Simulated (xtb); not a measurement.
# Geometry relaxation of SiNH2S2F (part 1 of 2)

- system: SiNH2S2F, SMILES N[Si]1(F)SS1
- method: GFN2-xTB (xtb 6.7.1)

The geometry comes from this level: GFN2-xTB.

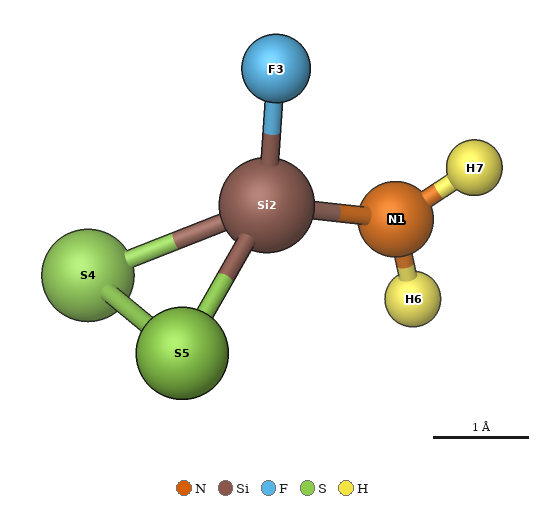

Fig. 1: The starting structure (ball-and-stick view, seen at a tilt; atoms are numbered from 1 in the order of the input). Bond lengths as drawn: F–Si 1.60 Å, H–N 1.00 to 1.01 Å, N–Si 1.69 Å, S–S 2.16 Å and S–Si 2.11 to 2.12 Å.

### Key numbers

- outcome: converged
- electrons treated: 30
- total energy: −16.991071 hartree
- dispersion energy: −0.005925 hartree
- basis functions: 40
- HOMO: −9.98 eV
- LUMO: −7.75 eV
- dipole moment: 4.83 D
- hardware: 1 thread of Intel Xeon @ 2.50GHz (Skylake/Cascade Lake), 189 GiB of memory available, shared host
- peak memory: 0.071 GiB

### Input file (mol.xyz)
```
7
FH2NS2Si
N      0.43091     0.16862     1.14141
Si    -0.19562    -0.31783    -0.35561
F     -0.25226    -1.91516    -0.33300
S     -1.75528     0.77116    -1.27747
S      0.18398     0.61200    -2.22374
H      0.59403     1.13741     1.35735
H      0.99423    -0.45620     1.69105
```

Command:
```bash
xtb --gfn 2 --opt vtight --chrg 0 -- mol.xyz | tee mol.out
```

### Log
```
* xtb version 6.7.1
   ID    Z sym.   atoms
    1    7 N      1
    2   14 Si     2
    3    9 F      3
    4   16 S      4, 5
    5    1 H      6, 7

           -------------------------------------------------
          |                Calculation Setup                |
           -------------------------------------------------

          program call               : xtb --gfn 2 --opt vtight --chrg 0 -- mol.xyz
          coordinate file            : mol.xyz
          omp threads                :                     1

           -------------------------------------------------
          |                 G F N 2 - x T B                 |
           -------------------------------------------------

      * Hamiltonian:
        H0-scaling (s, p, d)           1.850000    2.230000    2.230000
        zeta-weighting                 0.500000
      * Dispersion:
        s8                             2.700000
        a1                             0.520000
        a2                             5.000000
        s9                             5.000000
      * Repulsion:
        kExp                           1.500000    1.000000
        rExp                           1.000000
      * Coulomb:
        alpha                          2.000000
        third order                    shell-resolved
        anisotropic                    true
        a3                             3.000000
        a5                             4.000000
        cn-shift                       1.200000
        cn-exp                         4.000000
        max-rad                        5.000000

          ...................................................
          :                      SETUP                      :
          :.................................................:
          :  # basis functions                  40          :
          :  # atomic orbitals                  37          :
          :  # shells                           15          :
          :  # electrons                        30          :
          :  max. iterations                   250          :
          :  Hamiltonian                  GFN2-xTB          :
          :  restarted?                      false          :
          :  GBSA solvation                  false          :
          :  PC potential                    false          :
          :  electronic temp.          300.0000000     K    :
          :  accuracy                    1.0000000          :
          :  -> integral cutoff          0.2500000E+02      :
          :  -> integral neglect         0.1000000E-07      :
          :  -> SCF convergence          0.1000000E-05 Eh   :
          :  -> wf. convergence          0.1000000E-03 e    :
          :  Broyden damping             0.4000000          :
          :  net charge                          0          :
          :  unpaired electrons                  0          :
          ...................................................

 iter      E             dE          RMSdq      gap      omega  full diag
   1    -16.9786589 -0.169787E+02  0.100E+01    2.29       0.0  T
   2    -17.0639237 -0.852648E-01  0.420E+00    2.45       1.0  T
   3    -17.0591007  0.482300E-02  0.250E+00    2.31       1.0  T
   4    -17.0814412 -0.223405E-01  0.108E+00    2.23       1.0  T
   5    -17.0853643 -0.392312E-02  0.433E-01    2.23       1.0  T
   6    -17.0854180 -0.536373E-04  0.135E-01    2.22       1.0  T
   7    -17.0854216 -0.363663E-05  0.518E-02    2.23       1.0  T
   8    -17.0854211  0.465242E-06  0.287E-02    2.23       1.3  T
   9    -17.0854235 -0.237966E-05  0.796E-03    2.23       4.7  T
  10    -17.0854235  0.774287E-08  0.438E-03    2.23       8.6  T
  11    -17.0854235 -0.291777E-07  0.170E-03    2.23      22.3  T
  12    -17.0854235 -0.229433E-08  0.546E-04    2.23      69.3  T
  13    -17.0854235 -0.137483E-08  0.141E-04    2.23     267.3  T

   *** convergence criteria satisfied after 13 iterations ***

         #    Occupation            Energy/Eh            Energy/eV
      -------------------------------------------------------------
         1        2.0000           -0.8911958             -24.2507
       ...           ...                  ...                  ...
         9        2.0000           -0.5389902             -14.6667
        10        2.0000           -0.4973206             -13.5328
        11        2.0000           -0.4659130             -12.6781
        12        2.0000           -0.4587931             -12.4844
        13        2.0000           -0.4250376             -11.5659
        14        2.0000           -0.4072584             -11.0821
        15        2.0000           -0.3667822              -9.9807 (HOMO)
        16                         -0.2849591              -7.7541 (LUMO)
        17                         -0.2062887              -5.6134
        18                         -0.2019821              -5.4962
        19                         -0.1675169              -4.5584
        20                         -0.1407334              -3.8296
       ...                                ...                  ...
        37                          0.9954177              27.0867
      -------------------------------------------------------------
                  HL-Gap            0.0818231 Eh            2.2265 eV
             Fermi-level           -0.3258706 Eh           -8.8674 eV

 SCC (total)                   0 d,  0 h,  0 min,  0.018 sec
 SCC setup                      ...        0 min,  0.000 sec (  0.855%)
 Dispersion                     ...        0 min,  0.000 sec (  0.280%)
 classical contributions        ...        0 min,  0.000 sec (  0.110%)
 integral evaluation            ...        0 min,  0.003 sec ( 14.925%)
 iterations                     ...        0 min,  0.009 sec ( 51.686%)
 molecular gradient             ...        0 min,  0.006 sec ( 31.164%)
 printout                       ...        0 min,  0.000 sec (  0.881%)

         :::::::::::::::::::::::::::::::::::::::::::::::::::::
         ::                     SUMMARY                     ::
         :::::::::::::::::::::::::::::::::::::::::::::::::::::
         :: total energy             -16.991066932176 Eh    ::
         :: gradient norm              0.000992590653 Eh/a0 ::
         :: HOMO-LUMO gap              2.226519619434 eV    ::
         ::.................................................::
         :: SCC energy               -17.085420698366 Eh    ::
         :: -> isotropic ES            0.045046247351 Eh    ::
         :: -> anisotropic ES          0.000479939691 Eh    ::
         :: -> anisotropic XC          0.006968847976 Eh    ::
         :: -> dispersion             -0.005925224894 Eh    ::
         :: repulsion energy           0.094353766190 Eh    ::
         :: add. restraining           0.000000000000 Eh    ::
         :: total charge              -0.000000000000 e     ::
         :::::::::::::::::::::::::::::::::::::::::::::::::::::

      -----------------------------------------------------------
     |                   =====================                   |
     |                        A N C O P T                        |
     |                   =====================                   |
     |               Approximate Normal Coordinate               |
     |                Rational Function Optimizer                |
      -----------------------------------------------------------
      -----------------------------------------------------------
     |                   =====================                   |
     |                        A N C O P T                        |
     |                   =====================                   |
     |               Approximate Normal Coordinate               |
     |                Rational Function Optimizer                |
      -----------------------------------------------------------

          ...................................................
          :                      SETUP                      :
          :.................................................:
          :   optimization level         verytight          :
          :   max. optcycles                   200          :
          :   ANC micro-cycles                  20          :
          :   degrees of freedom                15          :
          :.................................................:
          :   RF solver                   davidson          :
          :   write xtbopt.log                true          :
          :   linear?                        false          :
          :   energy convergence         0.1000000E-06 Eh   :
          :   grad. convergence          0.2000000E-03 Eh/α :
          :   maxmium RF displ.          1.0000000          :
          :   Hlow (freq-cutoff)         0.1000000E-01      :
          :   Hmax (freq-cutoff)         5.0000000          :
          :   S6 in model hess.         20.0000000          :
          ...................................................

generating ANC from exact Hessian ...
Using Lindh-Hessian (1995)
 Shifting diagonal of input Hessian by    1.4571324401302412E-003
 Lowest  eigenvalues of input Hessian
    0.000000    0.000000    0.000000    0.000000    0.000000    0.000000
    0.010000    0.014492    0.020258    0.035468    0.064477    0.093235
    0.107306    0.178629    0.201486    0.232795    0.337318    0.678668
 Highest eigenvalues
    0.232795    0.337318    0.678668    1.422165    1.616936    1.810428

........................................................................
.............................. CYCLE    1 ..............................
........................................................................

 iter      E             dE          RMSdq      gap      omega  full diag
   1    -17.0854235 -0.170854E+02  0.375E-05    2.23       0.0  T
   2    -17.0854235 -0.781597E-12  0.268E-05    2.23    1409.9  T
   3    -17.0854235 -0.303402E-11  0.172E-05    2.23    2203.8  T
     SCC iter.                  ...        0 min,  0.003 sec
     gradient                   ...        0 min,  0.005 sec
 * total energy  :   -16.9910669 Eh     change       -0.9318768E-11 Eh
   gradient norm :     0.0009926 Eh/α   predicted     0.0000000E+00 (-100.00%)
   displ. norm   :     0.0124639 α      lambda       -0.1945557E-05
   maximum displ.:     0.0097608 α      in ANC's #2, #1, #4, ...

........................................................................
.............................. CYCLE    2 ..............................
........................................................................

 iter      E             dE          RMSdq      gap      omega  full diag
   1    -17.0855939 -0.170856E+02  0.342E-02    2.23       0.0  T
   2    -17.0855940 -0.122462E-06  0.192E-02    2.23       2.0  T
   3    -17.0855940 -0.183088E-07  0.732E-03    2.23       5.2  T
   4    -17.0855940 -0.219526E-08  0.364E-03    2.23      10.4  T
   5    -17.0855940 -0.662023E-09  0.836E-04    2.23      45.2  T
   6    -17.0855940  0.641812E-09  0.488E-04    2.23      77.4  T
     SCC iter.                  ...        0 min,  0.004 sec
     gradient                   ...        0 min,  0.005 sec
 * total energy  :   -16.9910681 Eh     change       -0.1211626E-05 Eh
   gradient norm :     0.0003910 Eh/α   predicted    -0.9741560E-06 ( -19.60%)
   displ. norm   :     0.0065593 α      lambda       -0.8610066E-06
   maximum displ.:     0.0036612 α      in ANC's #4, #2, #1, ...

........................................................................
.............................. CYCLE    3 ..............................
........................................................................

 iter      E             dE          RMSdq      gap      omega  full diag
   1    -17.0856034 -0.170856E+02  0.225E-02    2.23       0.0  T
   2    -17.0856035 -0.469620E-07  0.136E-02    2.23       2.8  T
   3    -17.0856035 -0.351464E-08  0.700E-03    2.23       5.4  T
   4    -17.0856034  0.601281E-07  0.354E-03    2.23      10.7  T
   5    -17.0856035 -0.688215E-07  0.982E-04    2.23      38.5  T
   6    -17.0856035 -0.195239E-08  0.395E-04    2.23      95.6  T
     SCC iter.                  ...        0 min,  0.004 sec
     gradient                   ...        0 min,  0.005 sec
 * total energy  :   -16.9910690 Eh     change       -0.8211241E-06 Eh
   gradient norm :     0.0004903 Eh/α   predicted    -0.4305357E-06 ( -47.57%)
   displ. norm   :     0.0129572 α      lambda       -0.9576454E-06
   maximum displ.:     0.0103954 α      in ANC's #2, #4, #6, ...

........................................................................
.............................. CYCLE    4 ..............................
........................................................................

 iter      E             dE          RMSdq      gap      omega  full diag
   1    -17.0855939 -0.170856E+02  0.319E-02    2.23       0.0  T
   2    -17.0855940 -0.993044E-07  0.191E-02    2.23       2.0  T
   3    -17.0855940  0.304647E-08  0.941E-03    2.23       4.0  T
   4    -17.0855939  0.699081E-07  0.508E-03    2.23       7.4  T
   5    -17.0855940 -0.945786E-07  0.188E-03    2.23      20.1  T
   6    -17.0855941 -0.106174E-07  0.740E-04    2.23      51.1  T
   7    -17.0855941 -0.543459E-10  0.242E-04    2.23     156.4  T
     SCC iter.                  ...        0 min,  0.006 sec
     gradient                   ...        0 min,  0.005 sec
 * total energy  :   -16.9910700 Eh     change       -0.1024968E-05 Eh
   gradient norm :     0.0002600 Eh/α   predicted    -0.4794040E-06 ( -53.23%)
   displ. norm   :     0.0201985 α      lambda       -0.8120170E-06
   maximum displ.:     0.0178493 α      in ANC's #2, #4, #7, ...

........................................................................
.............................. CYCLE    5 ..............................
........................................................................

 iter      E             dE          RMSdq      gap      omega  full diag
   1    -17.0856550 -0.170857E+02  0.321E-02    2.23       0.0  T
   2    -17.0856552 -0.136691E-06  0.189E-02    2.23       2.0  T
   3    -17.0856552  0.758724E-08  0.988E-03    2.23       3.8  T
   4    -17.0856551  0.828913E-07  0.608E-03    2.23       6.2  T
   5    -17.0856552 -0.123982E-06  0.235E-03    2.23      16.1  T
   6    -17.0856552 -0.940340E-08  0.871E-04    2.23      43.4  T
   7    -17.0856552 -0.141195E-09  0.257E-04    2.23     146.9  T
     SCC iter.                  ...        0 min,  0.005 sec
     gradient                   ...        0 min,  0.005 sec
 * total energy  :   -16.9910707 Eh     change       -0.7272929E-06 Eh
   gradient norm :     0.0002897 Eh/α   predicted    -0.4046376E-06 ( -44.36%)
   displ. norm   :     0.0103643 α      lambda       -0.2588035E-06
   maximum displ.:     0.0094957 α      in ANC's #2, #4, #7, ...

........................................................................
.............................. CYCLE    6 ..............................
........................................................................
```

Time and hardware: the xtb run behind this (7 atoms in its input) took 0.18 s of wall time on one thread of Intel Xeon at 2.5 GHz (Skylake/Cascade Lake). The machine was shared with other jobs, which can slow a run.
